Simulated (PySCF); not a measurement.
AlCp (C5H5Al).

Method: PBE0/6-311G**; geometry: GFN2-xTB; program: PySCF. No frequency check shows the geometry to be a minimum.

Input

```python
import numpy as np
from pyscf import gto, scf, dft, lo
from pyscf.data.elements import chemcore

def solve(mol, dm0=None, hcore=None):
    mf = (dft.UKS if mol.spin else dft.RKS)(mol, xc='pbe0')
    mf.grids.level = 3
    mf = mf.density_fit(auxbasis='def2-universal-jkfit')
    mf.conv_tol, mf.max_cycle = 1e-8, 80
    if hcore is not None:
        mf.get_hcore = lambda *args: hcore
    mf.kernel(dm0)
    if not mf.converged:
        mf = mf.newton().run(mf.mo_coeff, mf.mo_occ, max_cycle=30)
    assert mf.converged, 'SCF not converged'
    return mf

mol = gto.M(atom='''
Al    -1.56087     0.00012     0.00636
C      0.56961    -0.37484     1.13274
C      0.56752     0.96414     0.70475
C      0.55949     0.97157    -0.70041
C      0.55833    -0.36513    -1.14088
C      0.56287    -1.19593    -0.00759
H      0.68834    -0.71093     2.14963
H      0.68439     1.82807     1.33806
H      0.66916     1.84157    -1.32668
H      0.66695    -0.69155    -2.16204
H      0.67556    -2.26756    -0.01324
''', basis='6-311g**', charge=0, spin=0, verbose=4)
mf = solve(mol)
occ_all = mf.mo_coeff[:, mf.mo_occ > 0]
occ = occ_all[:, chemcore(mol):]
loc = lo.ibo.ibo(mol, occ, iaos=lo.iao.iao(mol, occ_all))
fock, s = mf.get_fock(), mf.get_ovlp()
ortho = lo.orth_ao(mol, 'meta_lowdin')
ortho = lo.vec_lowdin(lo.iao.iao(mol, occ_all), s)
labels = lo.iao.reference_mol(mol).ao_labels(fmt=None)
vir = lo.vvo.livvo(mol, occ_all, mf.mo_coeff[:, mf.mo_occ == 0])
both = np.hstack([loc, vir])
p = (ortho.T @ s @ both) ** 2
pop = np.array([p[[l[0] == a for l in labels]].sum(0) for a in range(mol.natm)])
spd = np.array([[p[[l[0] == a and l[2][-1] == k for l in labels]].sum(0) for k in 'spd'] for a in range(mol.natm)])
eps = np.einsum('pi,pq,qi->i', both, fock, both)
for i in np.argsort(eps):
    top = np.argsort(-pop[:, i])[:3]
    print('%3d %s %9.4f Eh ' % (i + 1, 'occ' if i < loc.shape[1] else 'vir', eps[i]), '  '.join('%s%d %.3f' % (mol.atom_symbol(a), a + 1, pop[a, i]) for a in top))
np.savez('result.npz', c=both, nocc=loc.shape[1], pop=pop, spd=spd, eps=eps, e=mf.e_tot)
```

Launched as:

```sh
OMP_NUM_THREADS=1 python input.py
```

The run took 14 s on 1 thread of Intel(R) Xeon(R) Platinum 8559C (Emerald Rapids), with other jobs on the host, peak memory 0.58 GiB.

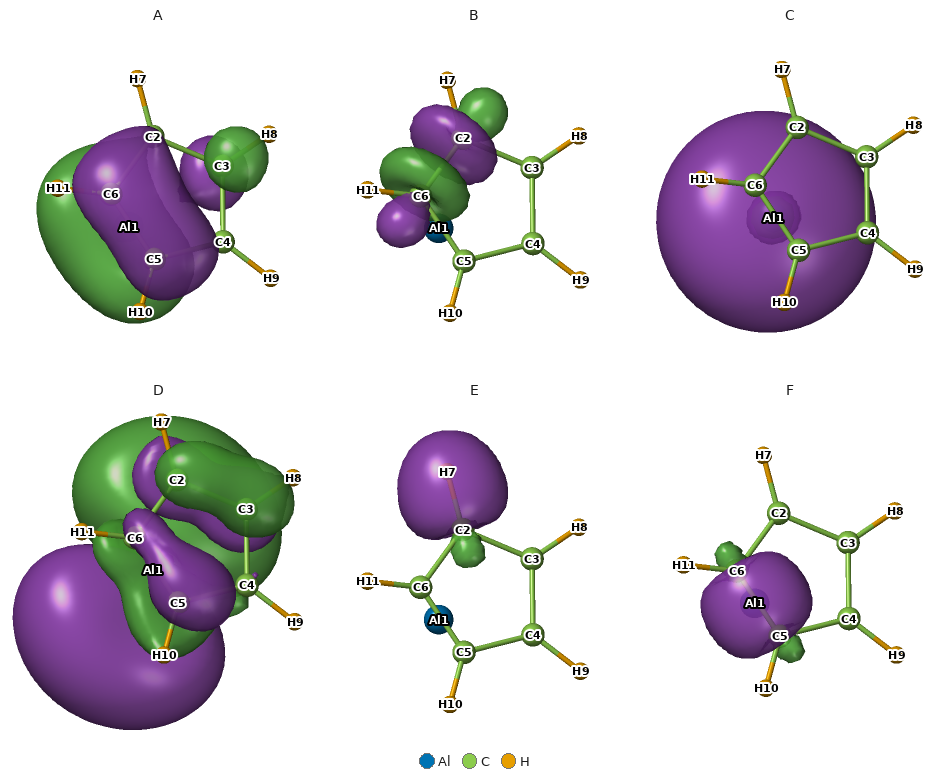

Intrinsic bond orbitals (IBO), occupied and valence-virtual; each surface holds about 85 % of the orbital's density. Energies are diagonal elements of the Fock matrix.

Name the orbitals, with their atomic make-up and energies.

By panel:
- A: multicentre orbital mainly over C6, C5, Al1 and C3 (C6 43 %, C5 37 %, Al1 12 %; −8.7 eV)
- B: σ* orbital C2–C6 (C2 50 %, C6 50 %; 14.4 eV)
- C: lone pair on Al1 (s-type) (Al1 100 %; −7.0 eV)
- D: empty orbital mainly on Al1 (Al1 87 %, C5 5 %, C3 4 %; 0.1 eV)
- E: σ bond C2–H7 (C2 58 %, H7 41 %; −14.2 eV)
- F: σ bond C6–C5 (C6 49 %, C5 49 %; −16.5 eV)

How do all the valence pairs divide up?

14 pairs: 10 σ bonds, 3 multicentre orbitals and 1 lone pair.
